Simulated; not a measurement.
```xyz
5

Sn    0.1363   -0.0619    0.0966
H     0.7389    0.0628    1.7006
H     1.8495    0.0629    0.1303
Cl   -0.9217    1.8952   -0.6517
H    -0.6992   -1.4122   -0.4944
```

Core potentials replace the inner electrons of Sn; not at a stationary point (largest force 1.7 eV/Å).

Method: RKS revPBE-D4/def2-TZVP.

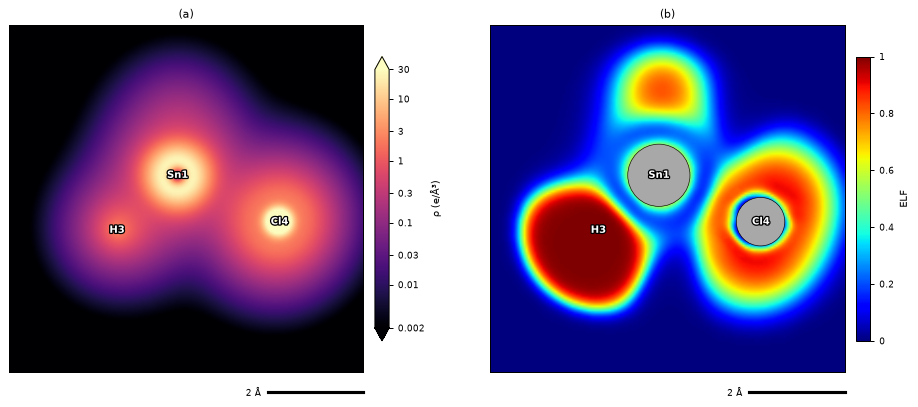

ClH₃Sn. (a) electron density; (b) ELF on the plane of atoms H3, Sn1 and Cl4. Grey discs cover the atomic cores in the ELF map.

Question: Interpret the plot.

Answer: Atoms in the plane: Sn, H and Cl.
Sn–Cl (2.35 Å): ρ at the midpoint is about 0.59 e/Å³; the ELF peaks at about 0.80 in the valence shell of Cl, 0.9 Å from its nucleus, and drops to about 0.15 between the two atoms.
Sn–H (1.72 Å): ρ is about 1.1 e/Å³ halfway; the ELF climbs to about 1 towards the hydrogen.
The ELF also peaks beside Cl4, away from the bonds: lone-pair regions.

Run time: the revPBE-D4/def2-TZVP relaxation behind this (5 atoms in its input) needed 6.8 s of wall time on 2 threads of Arm Neoverse V2, with a peak memory of 0.16 GiB. The host was shared, and the program was a development build.
